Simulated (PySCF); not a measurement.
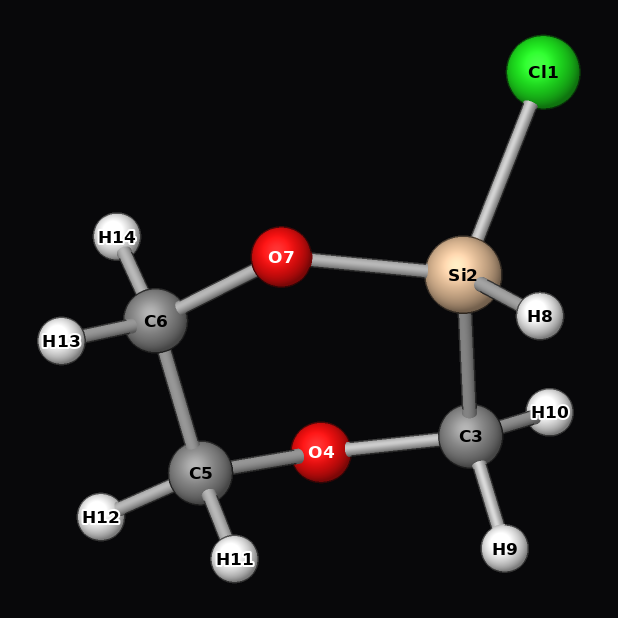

The questions are on isotropic NMR shieldings of the C atoms. The computed structure is the end point of a GFN2-xTB optimisation. No frequency run is at hand to confirm it as a minimum. Level of theory: GIAO PBE0/pcSseg-1 NMR shielding, non-relativistic, gas phase (PySCF 2.14.0).

List the isotropic NMR shieldings of the C atoms.

```
atom  σ (ppm)
  C3    118.4
  C5    113.5
  C6    119.1
```

The geometry is semi-empirical. Around Si such bond lengths and angles can be off by a tenth of an ångström or more and by several degrees, and values that hang on the shape move with them.

Timing: the PBE0/pcSseg-1 NMR shielding run behind this (14 atoms in its input) needed 17 s (wall time) on one thread of Intel Xeon 6975P-C, with a peak memory of 0.75 GiB. The host was shared with other jobs.
